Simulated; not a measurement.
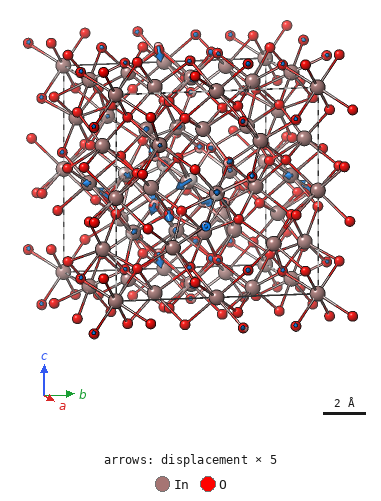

This is a relaxation of a defect cell of composition In32O49. The starting structure is drawn faded, the final one solid; blue arrows show the displacements, 5 times their true length.

The picture is a ball-and-stick view of the cell of the calculation (origin shifted), seen slightly off an axis.

Method: DFT, PBEsol, PAW, plane waves. (plane-wave cutoff 420 eV; k-point mesh 1 × 1 × 1; mesh shifted by (0.25, 0.25, 0.25); no spin polarisation; atoms relaxed in a fixed cell; force threshold 0.03 eV/Å; at most 80 steps)

Q: Describe the change and its energy.

A: Over 4 geometry steps the energy falls by 1.282 eV per cell of the calculation. Largest force component: 1.7 eV/Å at the start, 0.0094 eV/Å at the end. The largest move is that of an In atom, 0.21 Å along [−1 −1 −1]. Largest moves by element: In 0.21 Å, O 0.20 Å. The lattice vectors keep their values. Near-neighbour distances that change, for instance: In–O 2.404 → 2.244 Å, In–O 2.172 → 2.300 Å, In–O 2.360 → 2.245 Å, In–O 2.248 → 2.147 Å. Bond angles that change, for instance: In–O–In 128.5° → 113.3°, In–O–In 127.2° → 113.3°, In–O–In 125.8° → 113.4°. Cost: 9.1 s on 1 × NVIDIA GB300 Max-Q with 8 threads of Arm Neoverse-V2, peak memory 2.1 GiB.
